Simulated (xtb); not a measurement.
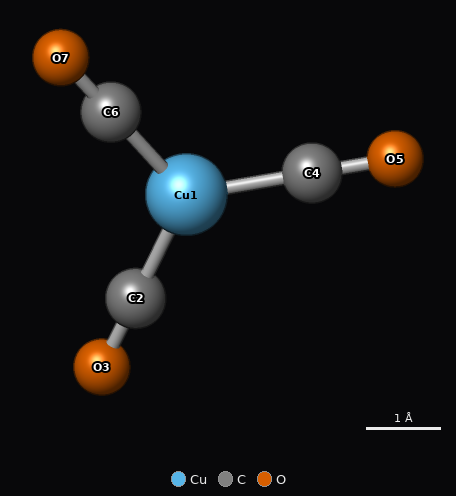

Figure 1. The input geometry (ball-and-stick view, seen at a tilt; atoms are numbered from 1 in the order of the input). Sticks mark near contacts.

Frequency calculation of C3CuO3

System: C3CuO3 (Cu(CO)3), multiplicity 2, SMILES [O+]#[C-]->[Cu](<-[C-]#[O+])<-[C-]#[O+].
Method: GFN2-xTB (xtb 6.7.1).

The geometry was optimised with GFN2-xTB.

**Input file (mol.coord)**
```
$coord
     -0.004081808429      0.004346370087      0.006273890734  cu
      3.262744434995      0.026796316447      0.000680301405  c
      5.425706059981      0.036055974458     -0.010015548461  o
     -1.660370064880      2.820132782085     -0.011810788279  c
     -2.755201792443      4.685538131487     -0.030575768696  o
     -1.606456178544     -2.842563831185      0.021032651767  c
     -2.662359547940     -4.730324640641      0.024415261530  o
$end
```

**File xcontrol**
```
$symmetry
   desy=0.001
$end
```

Hardware: 1 thread of AMD EPYC (Zen 3), 189 GiB of memory available, shared host.

Launched with:
```bash
xtb mol.coord --gfn2 --input xcontrol --uhf 1 --hess | tee xtb.out
```

**What the program printed**
```
* xtb version 6.7.1
   ID    Z sym.   atoms
    1   29 cu     1
    2    6 c      2, 4, 6
    3    8 o      3, 5, 7

           -------------------------------------------------
          |                Calculation Setup                |
           -------------------------------------------------

          program call               : xtb mol.coord --gfn2 --input xcontrol --uhf 1 --hess
          coordinate file            : mol.coord
          omp threads                :                     1

           -------------------------------------------------
          |                 G F N 2 - x T B                 |
           -------------------------------------------------

      * Hamiltonian:
        H0-scaling (s, p, d)           1.850000    2.230000    2.230000
        zeta-weighting                 0.500000
      * Dispersion:
        s8                             2.700000
        a1                             0.520000
        a2                             5.000000
        s9                             5.000000
      * Repulsion:
        kExp                           1.500000    1.000000
        rExp                           1.000000
      * Coulomb:
        alpha                          2.000000
        third order                    shell-resolved
        anisotropic                    true
        a3                             3.000000
        a5                             4.000000
        cn-shift                       1.200000
        cn-exp                         4.000000
        max-rad                        5.000000

          ...................................................
          :                      SETUP                      :
          :.................................................:
          :  # basis functions                  34          :
          :  # atomic orbitals                  33          :
          :  # shells                           15          :
          :  # electrons                        41          :
          :  max. iterations                   250          :
          :  Hamiltonian                  GFN2-xTB          :
          :  restarted?                      false          :
          :  GBSA solvation                  false          :
          :  PC potential                    false          :
          :  electronic temp.          300.0000000     K    :
          :  accuracy                    1.0000000          :
          :  -> integral cutoff          0.2500000E+02      :
          :  -> integral neglect         0.1000000E-07      :
          :  -> SCF convergence          0.1000000E-05 Eh   :
          :  -> wf. convergence          0.1000000E-03 e    :
          :  Broyden damping             0.4000000          :
          :  net charge                          0          :
          :  unpaired electrons                  1          :
          ...................................................

 iter      E             dE          RMSdq      gap      omega  full diag
   1    -22.5667773 -0.225668E+02  0.103E+01    1.28       0.0  T
   2    -22.5837288 -0.169514E-01  0.672E+00    1.18       1.0  T
   3    -22.5707769  0.129519E-01  0.227E+00    1.26       1.0  T
   4    -22.5939829 -0.232060E-01  0.137E+00    1.30       1.0  T
   5    -22.5954127 -0.142973E-02  0.907E-01    1.34       1.0  T
   6    -22.5960964 -0.683723E-03  0.154E-01    1.42       1.0  T
   7    -22.5962791 -0.182750E-03  0.617E-02    1.42       1.0  T
   8    -22.5962840 -0.489948E-05  0.318E-02    1.43       1.2  T
   9    -22.5962868 -0.277011E-05  0.109E-02    1.43       3.5  T
  10    -22.5962873 -0.515002E-06  0.500E-03    1.43       7.6  T
  11    -22.5962873 -0.162172E-07  0.407E-03    1.44       9.3  T
  12    -22.5962874 -0.389830E-07  0.183E-03    1.43      20.6  T
  13    -22.5962874 -0.213321E-07  0.413E-04    1.43      91.5  T
  14    -22.5962874 -0.379874E-09  0.323E-04    1.43     117.1  T

   *** convergence criteria satisfied after 14 iterations ***

         #    Occupation            Energy/Eh            Energy/eV
      -------------------------------------------------------------
         1        2.0000           -0.8127288             -22.1155
       ...           ...                  ...                  ...
        15        2.0000           -0.5358769             -14.5820
        16        2.0000           -0.4475145             -12.1775
        17        2.0000           -0.4473612             -12.1733
        18        2.0000           -0.4440767             -12.0839
        19        2.0000           -0.4440158             -12.0823
        20        2.0000           -0.4255478             -11.5797
        21        1.0000           -0.3544856              -9.6460 (HOMO)
        22                         -0.3017578              -8.2112 (LUMO)
        23                         -0.2932433              -7.9796
        24                         -0.2931696              -7.9776
        25                         -0.2876713              -7.8279
        26                         -0.2873471              -7.8191
       ...                                ...                  ...
        33                          0.9715622              26.4376
      -------------------------------------------------------------
                  HL-Gap            0.0527278 Eh            1.4348 eV
             Fermi-level           -0.3590692 Eh           -9.7708 eV

 SCC (total)                   0 d,  0 h,  0 min,  0.017 sec
 SCC setup                      ...        0 min,  0.000 sec (  1.145%)
 Dispersion                     ...        0 min,  0.000 sec (  0.510%)
 classical contributions        ...        0 min,  0.000 sec (  0.158%)
 integral evaluation            ...        0 min,  0.003 sec ( 15.446%)
 iterations                     ...        0 min,  0.009 sec ( 51.814%)
 molecular gradient             ...        0 min,  0.005 sec ( 29.211%)
 printout                       ...        0 min,  0.000 sec (  1.508%)

         :::::::::::::::::::::::::::::::::::::::::::::::::::::
         ::                     SUMMARY                     ::
         :::::::::::::::::::::::::::::::::::::::::::::::::::::
         :: total energy             -22.361566267100 Eh    ::
         :: gradient norm              0.000254928336 Eh/a0 ::
         :: HOMO-LUMO gap              1.434795349843 eV    ::
         ::.................................................::
         :: SCC energy               -22.596281482546 Eh    ::
         :: -> isotropic ES           -0.033244249258 Eh    ::
         :: -> anisotropic ES          0.000060677890 Eh    ::
         :: -> anisotropic XC         -0.007493921728 Eh    ::
         :: -> dispersion             -0.004435369024 Eh    ::
         :: repulsion energy           0.234715215445 Eh    ::
         :: add. restraining           0.000000000000 Eh    ::
         :: total charge              -0.000000000000 e     ::
         :::::::::::::::::::::::::::::::::::::::::::::::::::::

           -------------------------------------------------
          |                Numerical Hessian                |
           -------------------------------------------------
step length          :   0.00500
SCC accuracy         :   0.30000
Hessian scale factor :   1.00000
frozen atoms in %    :   0.00000    0
RMS gradient         :   0.00025
estimated CPU  time      0.01 min

writing file <hessian>.

 projected vibrational frequencies (cm⁻¹)
eigval :       -0.00    -0.00    -0.00    -0.00    -0.00     0.00
eigval :       68.82    69.00    89.13   303.67   304.06   323.49
eigval :      394.07   454.24   454.55   479.35   559.32   559.75
eigval :     2040.28  2040.32  2168.51
           -------------------------------------------------
          |                Property Printout                |
           -------------------------------------------------

    * Orbital Energies and Occupations

         #    Occupation            Energy/Eh            Energy/eV
      -------------------------------------------------------------
         1        2.0000           -0.8127306             -22.1155
       ...           ...                  ...                  ...
         9        2.0000           -0.6241462             -16.9839
        10        2.0000           -0.6230023             -16.9528
        11        2.0000           -0.6229581             -16.9516
        12        2.0000           -0.6220932             -16.9280
        13        2.0000           -0.5963453             -16.2274
        14        2.0000           -0.5359283             -14.5834
        15        2.0000           -0.5358804             -14.5820
        16        2.0000           -0.4475194             -12.1776
        17        2.0000           -0.4473661             -12.1735
        18        2.0000           -0.4440805             -12.0840
        19        2.0000           -0.4440197             -12.0824
        20        2.0000           -0.4255513             -11.5798
        21        1.0000           -0.3544892              -9.6461 (HOMO)
        22                         -0.3017593              -8.2113 (LUMO)
        23                         -0.2932450              -7.9796
        24                         -0.2931712              -7.9776
        25                         -0.2876731              -7.8280
        26                         -0.2873488              -7.8192
        27                         -0.0721893              -1.9644
        28                          0.3618387               9.8461
        29                          0.3643505               9.9145
        30                          0.4347034              11.8289
        31                          0.8462127              23.0266
        32                          0.9707895              26.4165
        33                          0.9715588              26.4375
      -------------------------------------------------------------
                  HL-Gap            0.0527299 Eh            1.4349 eV
             Fermi-level           -0.3590723 Eh           -9.7709 eV

     #   Z          covCN         q      C6AA      α(0)
     1  29 cu       2.659    -0.423   156.708    28.505
     2   6 c        1.742     0.242    25.655     8.193
     3   8 o        0.856    -0.101    16.536     5.452
     4   6 c        1.742     0.242    25.650     8.192
     5   8 o        0.856    -0.101    16.536     5.452
     6   6 c        1.742     0.242    25.654     8.193
     7   8 o        0.856    -0.101    16.536     5.452

 Mol. C6AA /au·bohr⁶  :       1543.117421
 Mol. C8AA /au·bohr⁸  :      60368.695487
 Mol. α(0) /au        :         69.439400

Wiberg/Mayer (AO) data.
largest (>0.10) Wiberg bond orders for each atom

 ---------------------------------------------------------------------------
     #   Z sym  total        # sym  WBO       # sym  WBO       # sym  WBO
 ---------------------------------------------------------------------------
     1  29 cu   4.194 --     4 c    1.226     6 c    1.225     2 c    1.225
                             5 o    0.173     7 o    0.173     3 o    0.172
     2   6 c    3.716 --     3 o    2.276     1 cu   1.225
     3   8 o    2.553 --     2 c    2.276     1 cu   0.172
     4   6 c    3.716 --     5 o    2.276     1 cu   1.226
     5   8 o    2.553 --     4 c    2.276     1 cu   0.173
     6   6 c    3.716 --     7 o    2.276     1 cu   1.225
     7   8 o    2.553 --     6 c    2.276     1 cu   0.173
 ---------------------------------------------------------------------------

Topologies differ in total number of bonds
Writing topology from bond orders to xtbtopo.mol

molecular dipole:
                 x           y           z       tot (Debye)
 q only:       -0.001       0.001       0.001
   full:        0.001      -0.002       0.002       0.007
molecular quadrupole (traceless):
                xx          xy          yy          xz          yz          zz
 q only:       -0.297       0.007      -0.308       0.001       0.006       0.605
  q+dip:        0.396       0.004       0.390      -0.000      -0.007      -0.786
   full:       -1.236       0.018      -1.268       0.003       0.022       2.504
Molecule has no symmetry elements
It seems to be the C1 point group

           -------------------------------------------------
          |               Frequency Printout                |
           -------------------------------------------------
 projected vibrational frequencies (cm⁻¹)
eigval :       -0.00    -0.00    -0.00    -0.00    -0.00     0.00
eigval :       68.82    69.00    89.13   303.67   304.06   323.49
eigval :      394.07   454.24   454.55   479.35   559.32   559.75
eigval :     2040.28  2040.32  2168.51
 reduced masses (amu)
   1: 29.19   2: 19.08   3: 32.48   4: 22.63   5: 26.23   6: 22.32   7: 22.50   8: 22.57
   9: 34.90  10: 12.86  11: 12.86  12: 12.86  13: 14.48  14: 12.72  15: 12.72  16: 21.16
  17: 35.19  18: 35.25  19: 13.59  20: 13.59  21: 13.53
 IR intensities (km·mol⁻¹)
   1:  0.00   2:  0.00   3:  0.00   4:  0.00   5:  0.00   6:  0.00   7:  0.83   8:  0.79
   9:  0.01  10:  0.00  11:  0.00  12:  0.00  13:  0.00  14: 77.89  15: 78.22  16: 55.82
  17: 37.47  18: 35.65  19:******  20:******  21:  0.01
 Raman intensities (Ä⁴*amu⁻¹)
   1:  0.00   2:  0.00   3:  0.00   4:  0.00   5:  0.00   6:  0.00   7:  0.00   8:  0.00
   9:  0.00  10:  0.00  11:  0.00  12:  0.00  13:  0.00  14:  0.00  15:  0.00  16:  0.00
  17:  0.00  18:  0.00  19:  0.00  20:  0.00  21:  0.00
 output can be read by thermo (or use thermo option).
 writing <g98.out> molden fake output.
 recommended (thermochemical) frequency scaling factor: 1.0
           -------------------------------------------------
          |             Thermodynamic Functions             |
           -------------------------------------------------

c1  symmetry found (for desy threshold:  0.10E-02) used in thermo

          ...................................................
          :                      SETUP                      :
          :.................................................:
          :  # frequencies                          15      :
          :  # imaginary freq.                       0      :
          :  linear?                             false      :
          :  only rotor calc.                    false      :
          :  symmetry                               c1      :
          :  rotational number                       1      :
          :  scaling factor                  1.0000000      :
          :  rotor cutoff                   50.0000000 cm⁻¹ :
          :  imag. cutoff                  -20.0000000 cm⁻¹ :
          :.................................................:

    mode    ω/cm⁻¹     T·S(HO)/kcal·mol⁻¹    T·S(FR)/kcal·mol⁻¹   T·S(vib)
   ------------------------------------------------------------------------
       1     68.82    -1.24830 ( 78.21%)    -0.96169 ( 21.79%)    -1.18584
       2     69.00    -1.24673 ( 78.39%)    -0.96090 ( 21.61%)    -1.18496
       3     89.13    -1.09689 ( 90.99%)    -0.88512 (  9.01%)    -1.07781
   ------------------------------------------------------------------------

   temp. (K)  partition function   enthalpy   heat capacity  entropy
                                   cal/mol     cal/K/mol   cal/K/mol   J/K/mol
 298.15  VIB   145.                 3146.073     18.090     19.966
         ROT  0.432E+06              888.752      2.981     28.769
         INT  0.628E+08             4034.825     21.071     48.735
         TR   0.173E+28             1481.254      4.968     40.860
         TOT                        5516.0791    26.0393    89.5941   374.8619

       T/K    H(0)-H(T)+PV         H(T)/Eh          T*S/Eh         G(T)/Eh
   ------------------------------------------------------------------------
    298.15    0.879043E-02    0.322751E-01    0.425691E-01   -0.102940E-01
   ------------------------------------------------------------------------

         :::::::::::::::::::::::::::::::::::::::::::::::::::::
         ::                  THERMODYNAMIC                  ::
         :::::::::::::::::::::::::::::::::::::::::::::::::::::
         :: total free energy         -22.371860276279 Eh   ::
         ::.................................................::
         :: total energy              -22.361566267615 Eh   ::
         :: zero point energy           0.023484627871 Eh   ::
         :: G(RRHO) w/o ZPVE           -0.033778636535 Eh   ::
         :: G(RRHO) contrib.           -0.010294008664 Eh   ::
         :::::::::::::::::::::::::::::::::::::::::::::::::::::

           -------------------------------------------------
          | TOTAL ENERGY              -22.361566267615 Eh   |
          | TOTAL ENTHALPY            -22.329291208118 Eh   |
          | TOTAL FREE ENERGY         -22.371860276279 Eh   |
          | GRADIENT NORM               0.000254460488 Eh/α |
          | HOMO-LUMO GAP               1.434852292524 eV   |
           -------------------------------------------------

------------------------------------------------------------------------
------------------------------------------------------------------------
 total:
 *  cpu-time:     0 d,  0 h,  0 min,  0.504 sec
 * ratio c/w:     0.975 speedup
 SCF:
 *  cpu-time:     0 d,  0 h,  0 min,  0.017 sec
 * ratio c/w:     0.955 speedup
 analytical hessian:
 *  cpu-time:     0 d,  0 h,  0 min,  0.458 sec
 * ratio c/w:     0.976 speedup
```

**File vibspectrum**
```
$vibrational spectrum
#  mode     symmetry     wave number   IR intensity    selection rules
#                         cm**(-1)      (km*mol⁻¹)        IR
     1                      -0.00         0.00000          -
     2                      -0.00         0.00000          -
     3                      -0.00         0.00000          -
     4                      -0.00         0.00000          -
     5                      -0.00         0.00000          -
     6                       0.00         0.00000          -
     7        a             68.82         0.83119         YES
     8        a             69.00         0.79434         YES
     9        a             89.13         0.00949         NO
    10        a            303.67         0.00047         NO
    11        a            304.06         0.00042         NO
    12        a            323.49         0.00131         NO
    13        a            394.07         0.00104         NO
    14        a            454.24        77.88963         YES
    15        a            454.55        78.21932         YES
    16        a            479.35        55.82416         YES
    17        a            559.32        37.46645         YES
    18        a            559.75        35.64943         YES
    19        a           2040.28      2484.92575         YES
    20        a           2040.32      2469.98592         YES
    21        a           2168.51         0.01191         YES
$end
```

**Standard error**
```
normal termination of xtb
```

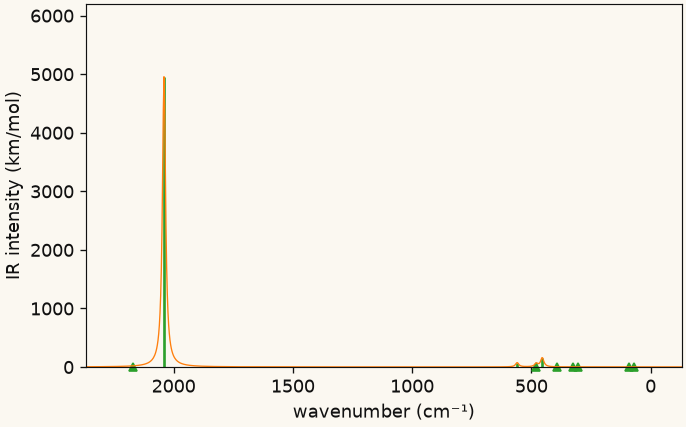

Figure 2. Harmonic infrared spectrum, unscaled: sticks (degenerate modes added up, dark ones marked on the axis) with a Lorentzian envelope of 16 cm⁻¹ full width, scaled to the tallest stick. 15 modes from 69 to 2169 cm⁻¹, none imaginary. The strongest line is at 2040 cm⁻¹ (4955 km/mol). All modes, in cm⁻¹ (km/mol): 69 (0.8), 69 (0.8), 89 (0.0), 304 (0.0), 304 (0.0), 323 (0.0), 394 (0.0), 454 (78), 455 (78), 479 (56), 559 (37), 560 (36), 2040 (2485), 2040 (2470), 2169 (0.0).

**Results in brief**

- outcome: converged
- electrons treated: 41
- total energy: −22.361566 hartree
- dispersion energy: −0.004435 hartree
- basis functions: 34
- zero-point energy: 0.023485 hartree
- dipole moment: 0.01 D
- wavenumbers, lowest and highest: 69 and 2169 cm⁻¹
- wall time: 0.57 s
- peak memory: 0.071 GiB

**Remarks**

Settings chosen away from the usual ones: method = gfn2-xtb; task = frequencies; x = {"symmetry_threshold": 0.001}; geo = {"prev": "A"}. The record of the run, not the program, notes: no spin polarisation: high-spin states lie too high.
